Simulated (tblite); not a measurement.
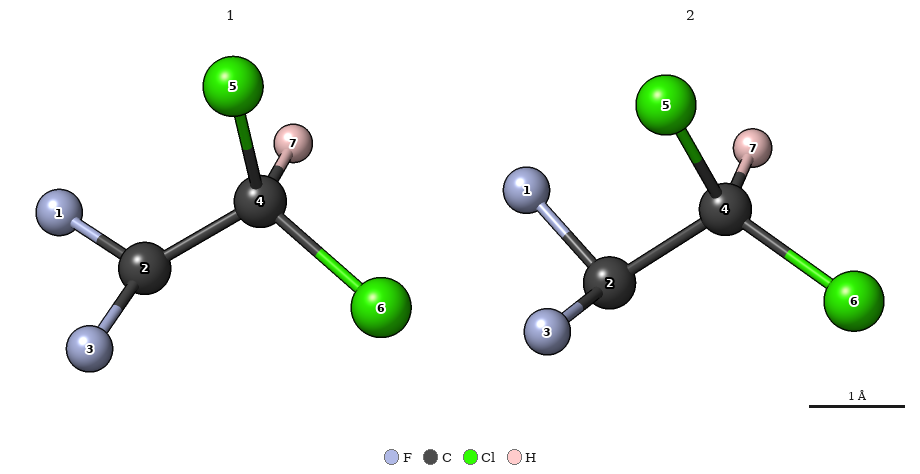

Two geometries of C$_{2}$HCl$_{2}$F$_{2}$ (multiplicity 2), drawn at one scale. One is the start of a relaxation, the other its converged end. Style: ball-and-stick. Shown at a tilt.

Computed with tblite 0.8.0, GFN2-xTB geometry optimisation, gas phase. 

### Which of the two is the end point?

Structure 1 is the relaxed one. The atom that moves furthest after the best rigid fit is Cl5 (0.37 Å). Largest moves by element: Cl 0.37 Å, F 0.30 Å, C 0.22 Å, H 0.06 Å. Among the contacts that change: C2–F3 1.405 → 1.324 Å, C2–C4 1.518 → 1.446 Å, C4–Cl5 1.807 → 1.873 Å, F1–C2 1.391 → 1.330 Å. Among the angles between lasting bonds that change: F1–C2–C4 104.6° → 119.4°, F3–C2–C4 108.2° → 122.2°, F1–C2–F3 103.6° → 110.9°. After 24 geometry steps the energy has fallen by 13.0 kcal/mol. Cost: 0.1 s on 1 thread of Arm Neoverse V2, with other jobs on the host.
